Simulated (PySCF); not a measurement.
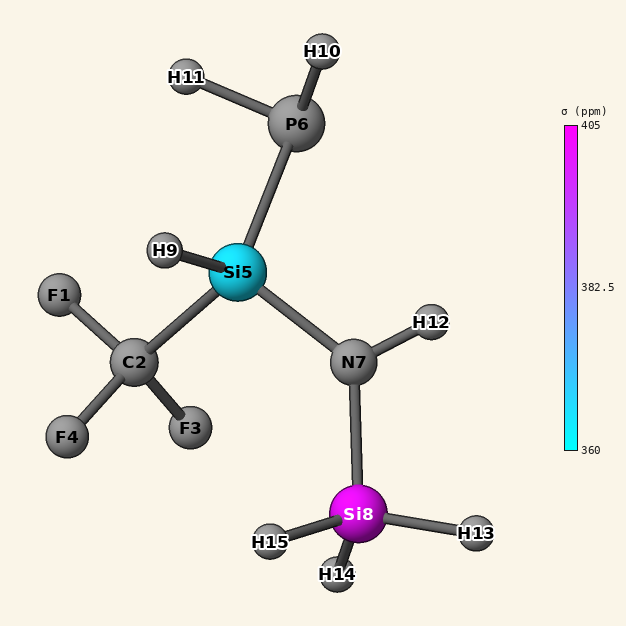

Atoms are coloured by their isotropic NMR shieldings (Si only, the others grey). Geometry: an image of a reaction path computed with GFN2-xTB, not a minimum. Level of theory: GIAO PBE0/pcSseg-1 NMR shielding, non-relativistic, gas phase (PySCF 2.14.0).

List the isotropic NMR shieldings of the Si atoms.

```tsv
atom	σ (ppm)
Si5	364.8
Si8	402.1
```

The PBE0/pcSseg-1 NMR shielding run behind this (15 atoms in its input) took 24 s on one thread of Intel Xeon Platinum 8581C, with a peak memory of 0.9 GiB. The host was shared, so the time is rough.
